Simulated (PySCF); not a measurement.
Consider CF$_{2}$O···NH$_{3}$ (SMILES O=C(F)F.N).

```csv
atom,x (Å),y (Å),z (Å)
O,-0.6386,0.9570,0.5682
C,-0.1840,-0.0979,0.3278
F,-0.6347,-0.9390,-0.5717
F,0.9439,-0.5714,0.7993
N,-1.4593,-1.4746,2.1536
H,-2.4419,-1.2639,2.0048
H,-1.3700,-2.4835,2.2286
H,-1.1991,-1.0764,3.0513
```

Geometry: PBE0-D3(BJ)/def2-SVPD.

These are results of wB97M-D3(BJ)/def2-TZVPD, SCF density, gas phase (PySCF), not measurements.

Predict the electron density and electron localisation function between the atoms.

Answer. C–O (1.17 Å): ρ is about 3.7 e/Å³ halfway; the ELF peaks at about 0.85 between the atoms; a short, multiple covalent bond.
C–F (1.31 Å): ρ at the midpoint is about 2.6 e/Å³; the ELF peaks at about 0.85 between the atoms; a polar covalent bond.

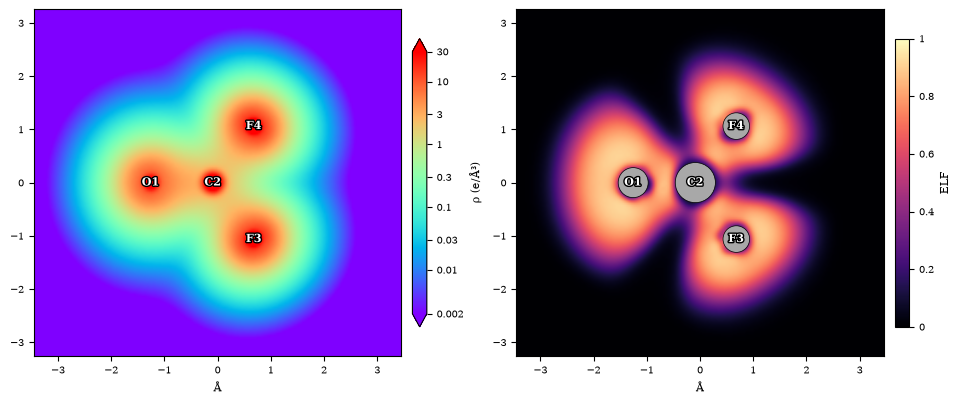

Computed electron density and electron localisation function on the plane of atoms F3, C2 and F4, in this order. Grey discs cover the atomic cores in the ELF map. 

The PySCF run behind this (8 atoms in its input) took 47 s of wall time on one thread of Arm Neoverse V2, with a peak memory of 0.66 GiB. The host was shared with other jobs, which can slow a run.
